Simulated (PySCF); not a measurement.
# Run report: C₄H₁₁N, NMR shielding calculation

The run: NMR shielding calculation of C₄H₁₁N (n-isopropylmethylamine). Method and program: GIAO PBE0/pcSseg-1 NMR shielding, non-relativistic, IEF-PCM methanol (PySCF 2.14.0).

The geometry comes from this level: GFN2-xTB, MD frame at 1224 fs, 800 K. Figures and captions count atoms from 1; the log counts them from 0 in places.

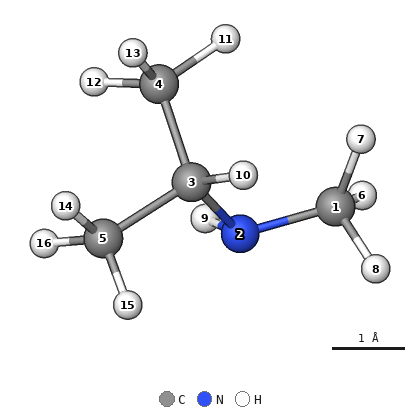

Fig. 1: The structure as given in the input (ball-and-stick view, seen at a tilt; atoms are numbered from 1 in the order of the input). Bond lengths as drawn: C–C 1.50 to 1.51 Å, C–H 1.04 to 1.22 Å, C–N 1.40 to 1.49 Å and H–N 0.99 Å.

### Input
```
{"job": {"kind": "nmr", "xc": "PBE0", "basis": "pcSseg-1", "pop": false, "solvent": "methanol"}, "charge": 0, "multiplicity": 1}
C      0.847740    -1.425317    -1.478037
N     -0.527543    -1.148961    -1.494106
C     -1.168732    -1.306101    -0.155004
C     -0.968248    -0.143011     0.763783
C     -2.656605    -1.418086    -0.390543
H      1.501678    -0.793984    -1.998496
H      1.343119    -1.575802    -0.394643
H      0.866676    -2.556298    -1.871257
H     -0.662122    -0.209533    -1.768081
H     -0.705469    -2.182025     0.324358
H      0.221624     0.108726     0.852959
H     -1.613266     0.697004     0.562667
H     -1.374696    -0.420135     1.703956
H     -3.167422    -1.529841     0.515869
H     -2.805331    -2.342477    -0.920955
H     -3.250363    -0.624686    -0.718402
```

The first line tells a small driver script what to run in PySCF; the rest is the geometry in Å.

Launched with:
```bash
OMP_NUM_THREADS=1 python <driver script> task.json out
```

### Log
```
coarse grid: 12232 points
cycle   1  E = -213.3764685383  dE =  3.840e-01  |g| = 4.237e-01  |ddm| = 3.243e+00
cycle   2  E = -213.3703527663  dE =  6.116e-03  |g| = 4.637e-01  |ddm| = 7.755e-01
cycle   3  E = -213.4230011305  dE = -5.265e-02  |g| = 3.683e-02  |ddm| = 4.098e-01
cycle   4  E = -213.4231934767  dE = -1.923e-04  |g| = 1.935e-02  |ddm| = 3.831e-02
cycle   5  E = -213.4232694320  dE = -7.596e-05  |g| = 3.898e-03  |ddm| = 1.652e-02
cycle   6  E = -213.4232724932  dE = -3.061e-06  |g| = 8.645e-04  |ddm| = 3.600e-03
final grid: 114920 points
cycle   7  E = -213.4518901742  dE = -4.047e-05  |g| = 8.000e-03  |ddm| = 2.766e-02
cycle   8  E = -213.4518853813  dE =  4.793e-06  |g| = 9.167e-03  |ddm| = 1.501e-02
cycle   9  E = -213.4519067920  dE = -2.141e-05  |g| = 3.408e-04  |ddm| = 7.908e-03
cycle  10  E = -213.4519068115  dE = -1.951e-08  |g| = 1.809e-04  |ddm| = 3.927e-04
cycle  11  E = -213.4519068185  dE = -7.025e-09  |g| = 2.899e-05  |ddm| = 1.421e-04
cycle  12  E = -213.4519068187  dE = -1.630e-10  |g| = 1.105e-05  |ddm| = 3.167e-05
```

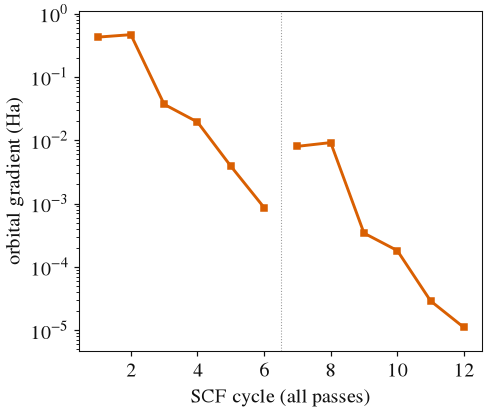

Fig. 2: Convergence of the self-consistent field: orbital gradient against the SCF cycle. The dotted line marks the change from a coarse to the final integration grid. The first 6 cycles use a coarse grid, the final grid takes over at cycle 7, and the field converges after 12 cycles in all.

```
converged SCF energy = -213.4519068187

GIAO shielding tensors (ppm)
atom      isotropic    diamagn.    paramagn.     s11        s22        s33       span
  0 C      141.365     243.071    -101.706    112.456    130.748    180.891     68.435
  1 N      220.080     323.484    -103.404    181.426    208.786    270.029     88.604
  2 C      128.655     245.448    -116.793    102.157    121.711    162.098     59.941
  3 C      160.597     249.221     -88.624    140.118    152.302    189.370     49.252
  4 C      172.884     240.828     -67.944    151.815    160.325    206.513     54.698
  5 H       29.246      29.941      -0.696     25.540     26.293     35.905     10.364
  6 H       27.223      28.777      -1.553     23.421     25.823     32.426      9.004
  7 H       26.118      25.695       0.423     19.302     25.193     33.860     14.559
  8 H       32.595      36.889      -4.294     24.604     32.844     40.337     15.733
  9 H       29.315      31.673      -2.358     26.453     28.019     33.473      7.020
 10 H       27.353      29.419      -2.066     22.856     26.433     32.768      9.912
 11 H       30.877      33.099      -2.223     27.883     29.129     35.619      7.736
 12 H       30.976      32.842      -1.865     27.067     28.812     37.049      9.982
 13 H       32.130      29.065       3.066     27.709     29.679     39.003     11.294
 14 H       30.934      27.298       3.636     25.861     28.497     38.444     12.584
 15 H       31.596      29.741       1.854     28.228     29.346     37.213      8.985
```

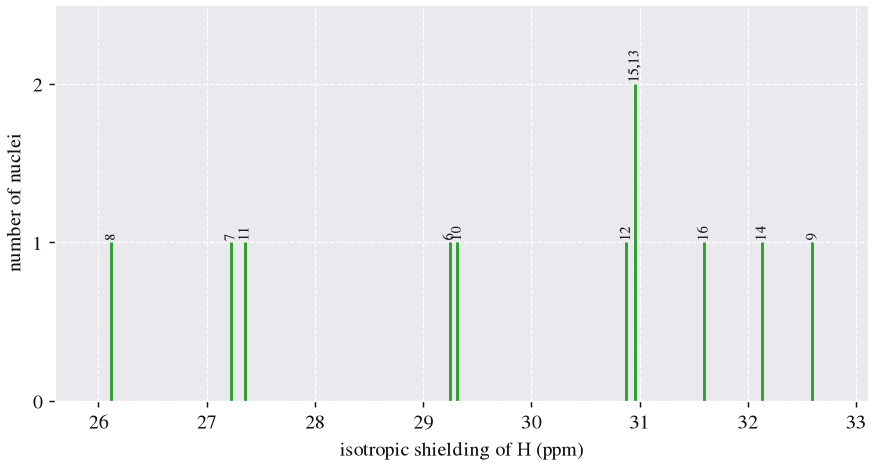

Fig. 3: Isotropic shieldings of the hydrogen nuclei in this fixed geometry, labelled by atom number; shielding grows to the right, so chemical shift grows to the left. The least shielded is H8 (26.1 ppm), the most shielded H9 (32.6 ppm).

### Key numbers

- outcome: converged
- total energy: −213.451907 hartree
- HOMO: −6.18 eV
- LUMO: 1.53 eV
- dipole moment: 1.76 D
- isotropic shielding, C: 128.7 to 172.9 ppm
- isotropic shielding, N: 220.1 ppm
- isotropic shielding, H: 26.1 to 32.6 ppm
- hardware: 1 CPU thread, shared host
- wall time: 11 s
- peak memory: 0.8 GiB

Hardware used: one thread of Arm Neoverse V2. The machine was shared with other jobs.
